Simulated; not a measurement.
# C2H7FSi: ladder of methods at one geometry in Python

How do the methods compare on C2H7FSi, in result and in cost? A script is to give a ladder of methods at one geometry; the system is C2H7FSi.

Program: an electronic-structure code, driven from Python. The levels of theory stand in the script. These are calculated values, not measurements.

## Step 1: Starting point

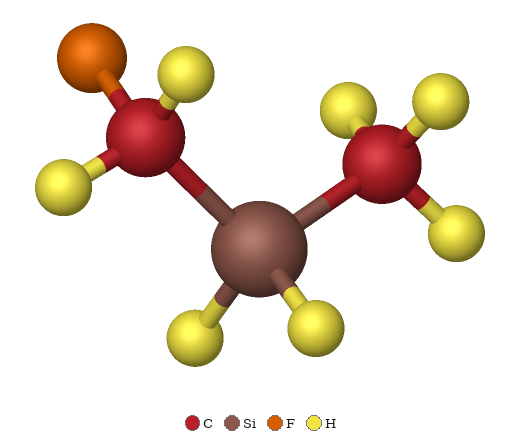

The structure that the script starts from, seen from a chosen angle (carbon red, silicon brown, fluorine orange, hydrogen yellow).

The script holds or builds the structure itself.

## Step 2: The code

Input file c2h7fsi_methods.py:

```python
"""One geometry of C2H7FSi, method by method."""

import dft as az

geometry_ang = [
    ("C", [0.0242, 1.4437, -0.4409]),
    ("Si", [-0.5135, -0.0137, 0.5183]),
    ("C", [0.3623, -1.5198, -0.0459]),
    ("F", [1.8115, -1.2922, 0.0536]),
    ("H", [-0.5787, 2.3626, -0.137]),
    ("H", [-0.2259, 1.3651, -1.5205]),
    ("H", [1.0694, 1.7058, -0.3346]),
    ("H", [-0.2373, 0.262, 1.9592]),
    ("H", [-1.9698, -0.2098, 0.4072]),
    ("H", [0.1744, -1.7717, -1.0491]),
    ("H", [0.1488, -2.3891, 0.6104]),
]
mol = az.Crystal.molecule()
for symbol, xyz in geometry_ang:
    mol = mol.atom(symbol, xyz)

calc = mol.calculation().basis(gaussian="def2-SVP")

methods = ["mp2", "ccsd", "ccsd_t"]
reports = [calc.correlation(m).run().report for m in methods]
print(f"Hartree-Fock reference {reports[0]['reference_energy_ev'] / 27.211386246:.6f} Ha")
best = reports[-1]["free_energy_ev"] - reports[-1]["reference_energy_ev"]
for method, each in zip(methods, reports):
    gained = each["free_energy_ev"] - each["reference_energy_ev"]
    print(f"{method:8s} total {each['free_energy_ev'] / 27.211386246:.6f} Ha  correlation {gained:9.4f} eV  ({100 * gained / best:.1f} % of the last)")
```

## Step 3: The input behind the calls

The engine receives this input (first run):

```yaml
crystal:
  periodic: [false, false, false]
  atoms:
    - { symbol: C, position_ang: [0.0242, 1.4437, -0.4409] }
    - { symbol: Si, position_ang: [-0.5135, -0.0137, 0.5183] }
    - { symbol: C, position_ang: [0.3623, -1.5198, -0.0459] }
    - { symbol: F, position_ang: [1.8115, -1.2922, 0.0536] }
    - { symbol: H, position_ang: [-0.5787, 2.3626, -0.137] }
    - { symbol: H, position_ang: [-0.2259, 1.3651, -1.5205] }
    - { symbol: H, position_ang: [1.0694, 1.7058, -0.3346] }
    - { symbol: H, position_ang: [-0.2373, 0.262, 1.9592] }
    - { symbol: H, position_ang: [-1.9698, -0.2098, 0.4072] }
    - { symbol: H, position_ang: [0.1744, -1.7717, -1.0491] }
    - { symbol: H, position_ang: [0.1488, -2.3891, 0.6104] }
basis:
  gaussian:
    orbitals: def2-SVP
correlation:
  method: mp2
```

## Step 4: Launch

On the command line:

```sh
python c2h7fsi_methods.py
```

Log:

```text
Hartree-Fock reference -467.934112 Ha
mp2      total -468.508140 Ha  correlation  -15.6201 eV  (89.6 % of the last)
ccsd     total -468.560377 Ha  correlation  -17.0415 eV  (97.7 % of the last)
ccsd_t   total -468.575100 Ha  correlation  -17.4422 eV  (100.0 % of the last)
```

It took 14 s on 1 thread of Arm Neoverse V2, shared host; peak memory 0.43 GiB.

## Step 5: Inputs of later runs

The engine's inputs for the other runs:

Run 2, against run 1:

```diff
@@ -19 +19 @@
-  method: mp2
+  method: ccsd
```

Run 3, against run 1:

```diff
@@ -19 +19 @@
-  method: mp2
+  method: ccsd_t
```

## Step 6: Run by run

From the records of these 3 runs:

```csv
run,method,energy (eV),iterations in all,CPU time (s)
1,mp2,-12748.7560,14,0.97
2,ccsd,-12750.1774,20,4.7
3,ccsd_t,-12750.5780,20,8.2
```

Correlation energies (total less mean field):

```csv
method,correlation (eV),share of the last,miss against the last (eV),CPU time (s)
mp2,-15.620,89.6 %,+1.822,0.97
ccsd,-17.042,97.7 %,+0.401,4.7
ccsd_t,-17.442,100.0 %,+0.000,8.2
```

## Step 7: Summary of results

```
                    quantity       value
               runs compared           3
correlation energy, last run  -17.442 eV
```

What this shows: mp2 catches 90 % of the correlation energy of ccsd_t. In CPU time, run 3 (ccsd_t) cost about 8.5 times as much as run 1 (mp2). Notes:
- The geometry is a force-field or estimated start, not a minimum of this method, and the basis set is short of its limit. A lower total doesn't mark the better method: functionals have no common bound, and MP2 and coupled cluster aren't variational.
- Inner cores stay frozen, so this is valence correlation.
